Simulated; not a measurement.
**BClH2O···PH3: density, localisation and related maps**

Input file:

```
crystal:
  periodic: [false, false, false]
  atoms:
    - { symbol: B, position_ang: [0.070546, -0.139814, 0.178596] }
    - { symbol: O, position_ang: [-0.08004, -0.67059, 1.451493] }
    - { symbol: H, position_ang: [-1.004734, -0.549171, 1.747959] }
    - { symbol: Cl, position_ang: [1.634177, -0.403226, -0.616833] }
    - { symbol: H, position_ang: [-0.839879, 0.339413, -0.449003] }
    - { symbol: P, position_ang: [0.601672, 2.785144, 1.146832] }
    - { symbol: H, position_ang: [1.931124, 2.259808, 1.184589] }
    - { symbol: H, position_ang: [0.437439, 2.525031, -0.246903] }
    - { symbol: H, position_ang: [0.036197, 1.542105, 1.551571] }
basis:
  gaussian: { orbitals: "6-31G*" }
hamiltonian:
  xc: revpbe
  dispersion: d4
relax:
  f_tol: 0.03
  max_steps: 50
output:
  orbitals: {}
```

Command:

```sh
dft run input.yaml --threads 1 --pin off --max-ram 2048MiB --backend cpu --events-out ev --progress --plain --runs-dir out
```

The fields are those of the run's last geometry, not of the input's.

Level of theory: RKS revPBE-D4/6-31G*.

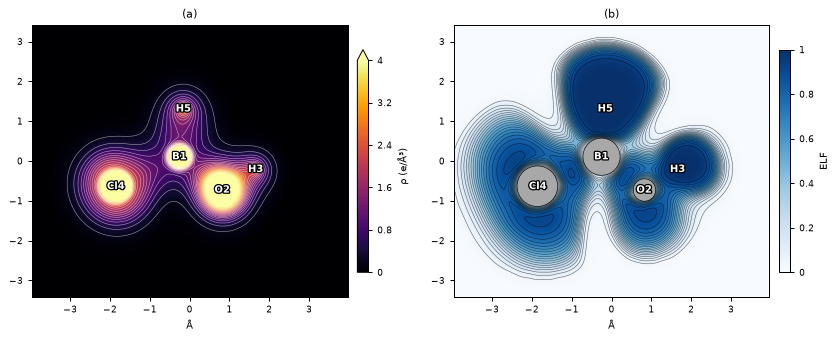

Figure 1. (a) electron density; (b) electron localisation function on the plane of atoms O2, B1 and H5. Grey discs cover the atomic cores in the ELF map.

### Read the bonding off the picture.

The section cuts through B, O, H and Cl sites.
B–O (1.36 Å): ρ at the midpoint is about 2.1 e/Å³; the ELF peaks at about 0.90 between the atoms, as expected for a polar covalent bond.
B–Cl (1.77 Å): ρ is about 1.3 e/Å³ halfway; the ELF peaks at about 0.90 between the atoms (a polar covalent bond).
O–H (0.98 Å): ρ at the midpoint is about 3.5 e/Å³; the ELF climbs to about 1 towards the hydrogen, as it does in any bond to H (an ordinary covalent bond to hydrogen).
B–H (1.20 Å): ρ at the midpoint is about 1.2 e/Å³; the ELF climbs to about 1 towards the hydrogen: an ordinary covalent bond to hydrogen.
The ELF also peaks beside Cl4 and O2, away from the bonds: lone-pair regions.

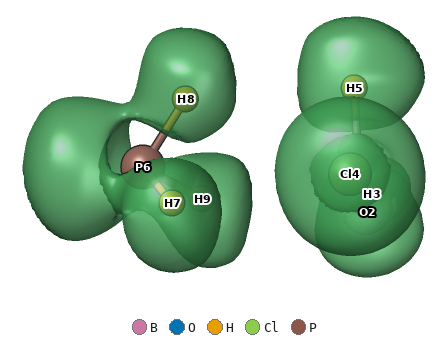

Figure 2. Isosurface of the electron localisation function at 0.75 (green), seen from one side. Core shells and regions of very low density are left out.

### What do the ELF domains correspond to?

The ELF exceeds this value in one region around a hydrogen nucleus, one region on Cl in which the atom's valence shell and bonds are merged, one joined region spread over several atoms (H, O), in which their bonds and any lone pairs are merged and one joined region spread over several atoms (H, P), in which their bonds and any lone pairs are merged. Profiles from the grid: B1···P6 (3.84 Å): the ELF dips to about 0 between them: a non-bonded, intermolecular contact.

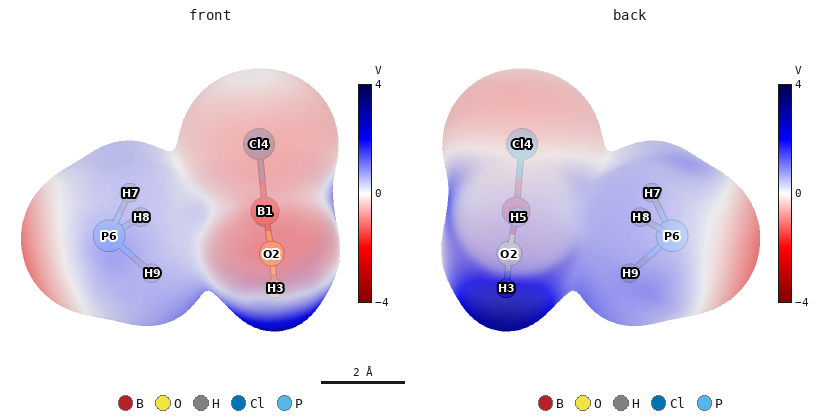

Figure 3. The molecular electrostatic potential painted on the density surface at 0.002 e/bohr³, seen from the front and from behind; the colour scale runs from red (negative) to blue (positive).

### Where is the surface potential most negative and most positive?

The most negative region (about −1.0 V) lies over O2 and P6, the most positive (about +3.1 V) over H3.

The revPBE-D4/6-31G* relaxation behind this (9 atoms in its input) needed 59 s of wall time on one thread of Arm Neoverse V1, with a peak memory of 0.14 GiB. The host was shared, and the program was a development build.
